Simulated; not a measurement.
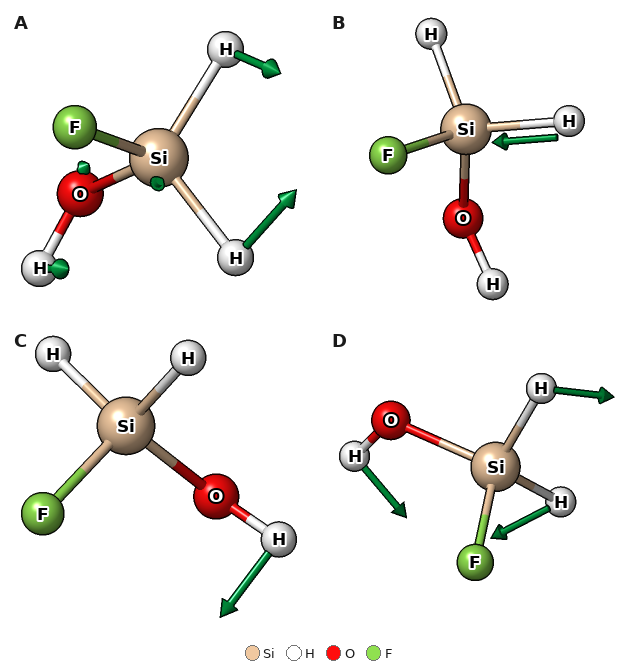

4 normal modes of one molecule or complex, as arrows. Harmonic vibrations computed with RKS PBE0-D4/def2-TZVP at a stationary point of the same level.

**Match the panels to the wavenumbers 241 cm⁻¹, 646 cm⁻¹, 987 cm⁻¹, 2243 cm⁻¹.**

A: 987 cm⁻¹
B: 2243 cm⁻¹, Si–H stretching
C: 241 cm⁻¹, a torsion or out-of-plane motion in which bond lengths and bond angles hardly change
D: 646 cm⁻¹, angle bending

The PBE0-D4/def2-TZVP vibrational analysis behind this (6 atoms in its input) took 50 s on 4 threads of Intel Xeon at 2.5 GHz. The host was shared, so the time is rough. The program was a development build.
